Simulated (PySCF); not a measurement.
```yaml
atoms:
  - { symbol: Si, position_ang: [-2.2670, 1.6451, -0.2624] }
  - { symbol: C, position_ang: [-1.3418, -0.0028, -0.0531] }
  - { symbol: C, position_ang: [-0.5414, -0.3919, -1.2950] }
  - { symbol: Si, position_ang: [0.5254, -1.9466, -1.0218] }
  - { symbol: Se, position_ang: [1.8030, -1.6885, 0.8716] }
  - { symbol: Si, position_ang: [2.8401, 0.3050, 0.4960] }
  - { symbol: H, position_ang: [-3.0179, 1.9421, 0.9566] }
  - { symbol: H, position_ang: [-1.2881, 2.7059, -0.5192] }
  - { symbol: H, position_ang: [-3.1761, 1.5415, -1.4063] }
  - { symbol: H, position_ang: [-0.6653, 0.0671, 0.8031] }
  - { symbol: H, position_ang: [-2.0468, -0.8016, 0.1842] }
  - { symbol: H, position_ang: [-1.2226, -0.5666, -2.1287] }
  - { symbol: H, position_ang: [0.1024, 0.4400, -1.5908] }
  - { symbol: H, position_ang: [-0.2770, -3.1282, -0.7245] }
  - { symbol: H, position_ang: [1.4347, -2.1648, -2.1480] }
  - { symbol: H, position_ang: [3.7832, 0.4296, 1.5958] }
  - { symbol: H, position_ang: [1.8482, 1.3780, 0.5070] }
  - { symbol: H, position_ang: [3.4983, 0.2432, -0.8056] }
```

Geometry: GFN2-xTB.

These are results of PySCF, PBE0/def2-SVPD, SCF density, gas phase, not measurements.

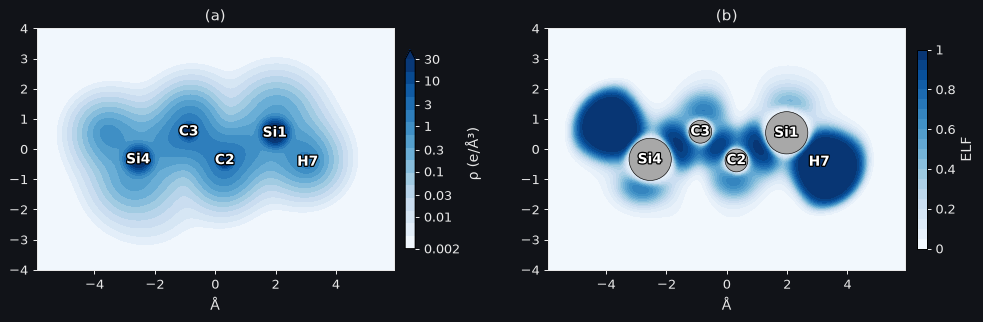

C2H12SeSi3. (a) electron density; (b) ELF on the plane of atoms Si1, C2 and C3. Grey discs cover the atomic cores in the ELF map.

> What do the fields say about this system?

The section cuts through Si, C and H sites.
C–C (1.53 Å): ρ at the midpoint is about 1.6 e/Å³; the ELF peaks at about 0.95 between the atoms; localised, covalent bonding.
C–Si (1.90 Å): ρ at the midpoint is about 0.92 e/Å³; the ELF peaks at about 0.95 between the atoms: localised, covalent bonding.
Si–H (1.46 Å): ρ is about 0.79 e/Å³ halfway; the ELF climbs to about 1 towards the hydrogen, as it does in any bond to H.

The TDDFT PBE0/def2-SVPD run behind this (18 atoms in its input) took 2.2 min of wall time on one thread of Arm Neoverse N1, with a peak memory of 1.1 GiB. The host was shared with other jobs.
